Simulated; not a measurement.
# The potential across Mg/Hf(0001)

A slab of Mg/Hf(0001) between vacuum on both sides (PBE, 6 × 6 k-points in the plane). The curve is the electrostatic potential energy of an electron, averaged over planes parallel to the surface; zero is the Fermi level.

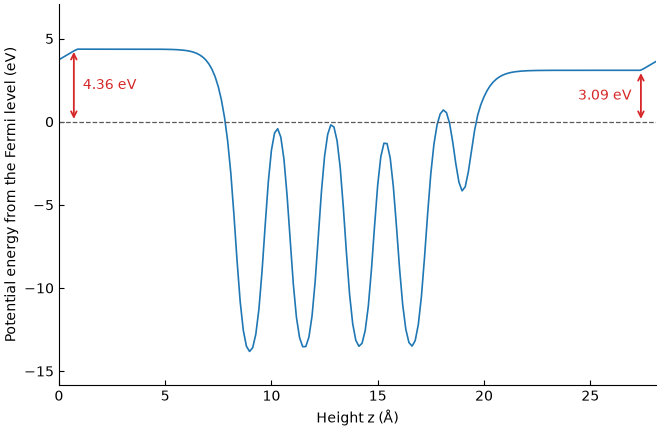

Away from the slab the potential is flat, and its height above the Fermi level is the work function: 3.09 eV on the upper face and 4.36 eV on the lower one. The difference of 1.27 eV is the step that the slab's dipole makes between its two sides. The kink at the cell's edge is the counter-step of the dipole correction. There is one Mg atom to 17.7 Å² of surface. Mg sits on the upper face alone, in fcc hollows; whether it would rather sit elsewhere isn't told here. The lower face is bare. Near the atoms the curve depends on how their cores are smoothed; only its flat parts count here. With so few layers the work function can still change by about a tenth of an eV as the slab grows.

Unless a measurement is named, the values are calculated.

Cost of the run (relaxation of atoms and DOS, PBE, Hf8Mg, 18 atoms, k-mesh 6×6×1, cutoff 420 eV): 29 min of wall time on 4 threads of Arm Neoverse V1, shared host.
